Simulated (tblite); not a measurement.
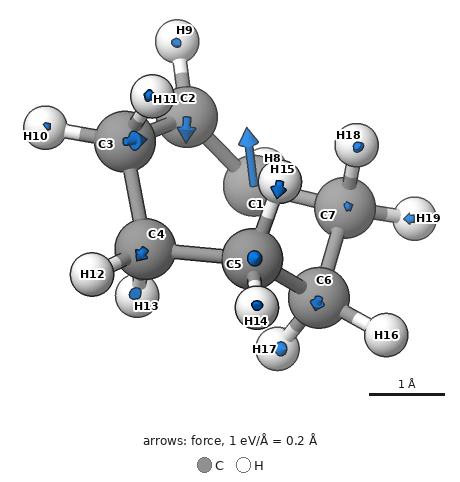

Starting geometry of C₇H₁₂ (charge +1, multiplicity 2) with the computed forces as blue arrows. Style: ball-and-stick. Shown from a free direction.

Method: tblite, GFN2-xTB geometry optimisation, gas phase. 

> Is this structure relaxed? If not, where do the atoms go?

It isn't relaxed: the largest force vector, on C1, is 4.28 eV/Å. The final displacements follow the starting forces only in part (cosine between the two patterns 0.32). The energy falls by 39.9 kcal/mol in 115 geometry steps. The atom that moves furthest after the best rigid fit is H8 (1.31 Å). By element the largest moves are H 1.31 Å, C 0.75 Å. Some distances before and after: C1–C2 1.475 → 1.367 Å, C2–C3 1.520 → 1.463 Å, C5–H15 1.128 → 1.093 Å, C4–H13 1.121 → 1.094 Å. Among the angles between lasting bonds that change: C2–C1–C7 111.5° → 132.8°, C1–C7–C6 105.7° → 122.0°, C2–C3–C4 107.3° → 122.0°.

The GFN2-xTB geometry optimisation behind this (19 atoms in its input) took 0.59 s on one thread of Arm Neoverse V2, with a peak memory of 0.18 GiB. The host was shared, so the time is rough.
